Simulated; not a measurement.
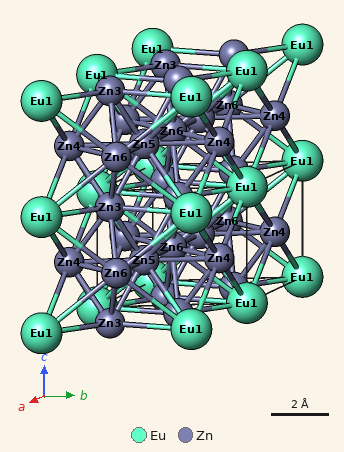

Crystalline EuZn₅ (a generated structure, set up in P6/mmm), before the relaxation. The picture is a ball-and-stick view of the cell of the calculation, repeated 2 × 1 × 2 with one cell outlined, seen slightly off an axis.

Level of theory: DFT PBEsol, scalar-relativistic, plane waves, PAW.

The input:
```yaml
crystal:
  lattice:
    - [5.3250832004, 2.8e-09, 0.0]
    - [-2.6625416026, 4.6116573274, 0.0]
    - [0.0, 0.0, 4.1556941788]
  atoms:
    - { symbol: Eu, position: [0.0, 0.0, 0.0], spin: 7.33 }
    - { symbol: Zn, position: [0.3333333333, 0.6666666667, 0.0] }
    - { symbol: Zn, position: [0.6666666667, 0.3333333333, 0.0] }
    - { symbol: Zn, position: [0.5, 0.0, 0.5] }
    - { symbol: Zn, position: [0.5, 0.5, 0.5] }
    - { symbol: Zn, position: [0.0, 0.5, 0.5] }
basis:
  ecutwfc: 420
kpoints:
  mp_grid: { grid: [9, 9, 8] }
hamiltonian:
  xc: pbesol
scf:
  occupations: { method: gaussian, width: 0.05 }
  lower_state_search: "off"
output:
  forces: true
  stress: true
  eigenvalues: true
  populations: true
  hubbard: { sites: [{ species: Eu, l: f }] }
  write_density: true
  write_potential: true
  elf: true
  volumetric_format: npy
magnetization:
  spin_polarized: true
relax:
  adjacent_minimum: "off"
  f_tol: 0.005
  max_steps: 80
  cell: { stress_tol: 0.05 }
```

Command:
```bash
dft run input.yaml --threads 8 --pin off --max-ram 14336MiB --backend cpu --events-out ev --progress --plain --runs-dir out
```

> Predict the outcome.

Over 3 accepted moves (4 points after the start) the energy falls by 1.6 meV per cell of the calculation. All forces vanish by symmetry, so only the cell relaxes. Pressure: 0.02 GPa at the start and 0.01 GPa at the end. The SCF was repeated once at an unchanged geometry on a basis and grid sized afresh for the cell, which shifted the energy by less than 0.05 meV per cell of the calculation at most. The atoms keep their places relative to the cell (all moves are under 0.005 Å). Cell: a = b 5.325 → 5.308 Å (−0.3 %), c 4.156 → 4.180 Å (+0.6 %). Volume −0.1 %. Some distances before and after: Eu1–Zn2 3.074 → 3.064 Å, Zn4–Zn5 2.663 → 2.654 Å, Zn2–Zn4 2.585 → 2.591 Å. The space group stays P6/mmm (No. 191).

History of the run:

```
step  E − E(0), meV/atom  pressure, GPa  volume, Å³/atom                      note
   0                0.00           0.02           17.009                          
   1               -0.23           0.07           16.989                          
   2               -0.26          -0.05           17.009                          
   3               -0.27           0.01           16.995                          
   4               -0.27           0.01           16.995  same geometry, new basis
```

The structure at the end:

```
CELL_PARAMETERS angstrom
5.30765 0.00000 0.00000
-2.65382 4.59656 0.00000
0.00000 0.00000 4.17964
ATOMIC_POSITIONS crystal
Eu 0.00000 0.00000 0.00000
Zn 0.33333 0.66667 0.00000
Zn 0.66667 0.33333 0.00000
Zn 0.50000 0.00000 0.50000
Zn 0.50000 0.50000 0.50000
Zn 0.00000 0.50000 0.50000
```

Limits of the set-up: 4f states are treated without a Hubbard U.

Run time: the PBEsol cell relaxation behind this (6 atoms in its input) needed 19 s (wall time) on 8 threads of Intel Xeon 6975P-C (Granite Rapids), with a peak memory of 0.95 GiB. The host was shared, so the time is rough. The program was a development build.
